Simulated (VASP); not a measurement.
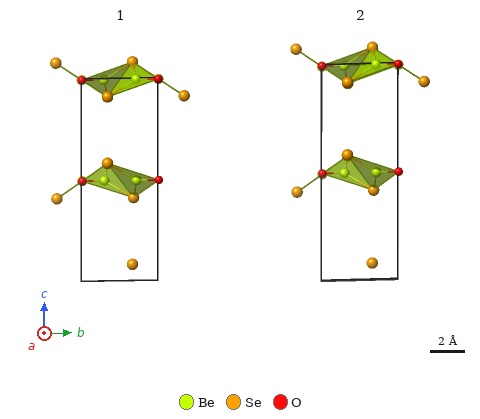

Two geometries of a crystal of Be$_{3}$Se$_{2}$O (a generated structure, set up in P1), drawn at one scale. One is the start of a relaxation, the other its converged end. Style: polyhedral. Shown: the cell of the calculation, along the a axis.

These are results of Kohn-Sham DFT of a periodic cell, PBE, VASP PAW PBE potentials, recommended (VASP), not measurements. Settings: plane-wave cutoff 520 eV; k-point mesh 5 × 5 × 2; occupations gaussian; smearing width 0.03 eV; no spin polarisation.

Which geometry has the lower energy?

Answer. Structure 2 is the relaxed one. The run lets cell and atoms move. The energy falls by 22.6 meV per cell of the calculation in 26 geometry steps. The largest force component goes from 0.023 to 0.0087 eV/Å. Pressure: 0.18 GPa at the start and −0.01 GPa at the end. The atom that moves furthest relative to the cell is a Se atom (0.058 Å along [−1 0 −1]). By element the largest moves are Se 0.058 Å, O 0.006 Å, Be 0.005 Å. Cell: a 5.319 → 5.308 Å (−0.2 %), b 5.319 → 5.307 Å (−0.2 %), c 12.212 → 13.018 Å (+6.6 %), α 86.8° → 86.1°, β 85.2° → 84.2°. Volume +5.9 %. The space group stays P1 (No. 1).

Limits of the set-up: without a dispersion correction the spacing of layers or molecules that only dispersion holds together is unreliable.

Time and hardware: the PBE cell relaxation behind this (12 atoms in its input) took 6.1 min (wall time) on 8 MPI ranks of AMD EPYC 9R45 (Zen 5). The command was `mpirun -np 8 vasp_std > vasp.out`. The host was shared, so the time is rough.
